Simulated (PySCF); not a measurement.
C5H12BNO (SMILES CC#[N+][BH2-]OC(C)C)

Input

```
{"job": {"kind": "nmr", "xc": "PBE0", "basis": "pcSseg-1", "pop": false}, "charge": 0, "multiplicity": 1}
C      3.276400    -0.988600    -0.293300
C      2.380600     0.099500    -0.536500
N      1.668500     0.976100    -0.740200
B      0.249700     1.664400    -1.000100
O     -0.647800     0.556200    -0.994800
C     -1.148800     0.059500     0.217400
C     -2.461500     0.757500     0.588900
C     -1.365700    -1.450100     0.077500
H      4.268700    -0.741200    -0.669800
H      3.336100    -1.187500     0.776700
H      2.909500    -1.878000    -0.806100
H      0.365200     2.118600    -2.087700
H      0.174400     2.452200    -0.105300
H     -0.420700     0.233200     1.030300
H     -2.850900     0.363500     1.524900
H     -3.193500     0.600900    -0.199500
H     -2.291100     1.826000     0.692500
H     -0.435500    -1.938300    -0.205400
H     -1.717000    -1.871100     1.016700
H     -2.101500    -1.642100    -0.698800
```

Run with:

```sh
OMP_NUM_THREADS=1 python probes_run.py task.json out
```

Geometry: GFN2-xTB, NEB image 0 of 0 to 8.

Method: PySCF 2.14.0, PBE0/pcSseg-1, SCF density, gas phase, non-relativistic.

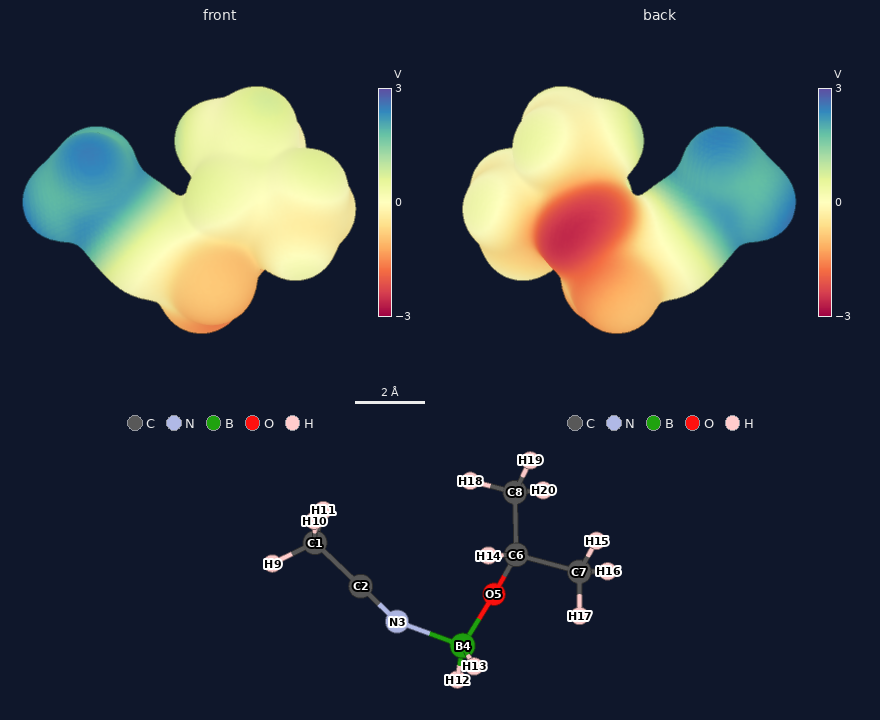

Figure 1. The electrostatic potential painted on the density surface at 0.004 e/bohr³, seen from the front and from behind; red is negative and blue positive. The bare structure is drawn below in the same view.

### Where is the surface potential most negative and most positive?

The most negative region (about −2.6 V, or −60 kcal/mol for a unit charge) lies over O5, the most positive (about +2.5 V, or +58 kcal/mol for a unit charge) over H9 and H10. O5 is the likeliest acceptor of a hydrogen bond.

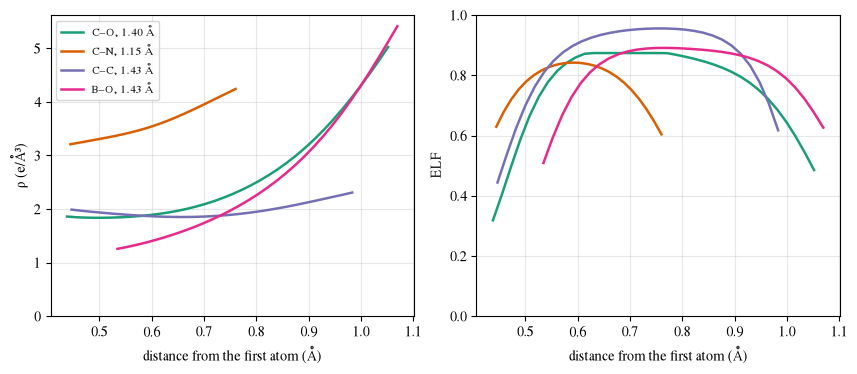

Figure 2. Electron density and ELF along straight lines between neighbouring atoms. The curves leave out the atomic cores.

### What kind of bonding do the profiles show?

C–O (1.40 Å): the density is about 2.1 e/Å³ at the midpoint, with its minimum of 1.8 e/Å³ about 0.5 Å from C; the ELF peaks at about 0.85 between the atoms, as expected for a polar covalent bond.
C–N (1.15 Å): ρ is about 3.5 e/Å³ halfway; the ELF peaks at about 0.85 between the atoms; a short, multiple covalent bond.
C–C (1.43 Å): the density is about 1.9 e/Å³ at the midpoint; the ELF peaks at about 0.95 between the atoms, as expected for a covalent bond.
B–O (1.43 Å): the density is about 1.8 e/Å³ at the midpoint; the ELF peaks at about 0.90 between the atoms; a polar covalent bond.

Cost: the PBE0/pcSseg-1 NMR shielding run behind this (20 atoms in its input) took 40 s of wall time on one thread of Intel Xeon Platinum 8488C, with a peak memory of 0.86 GiB. The host was shared with other jobs.
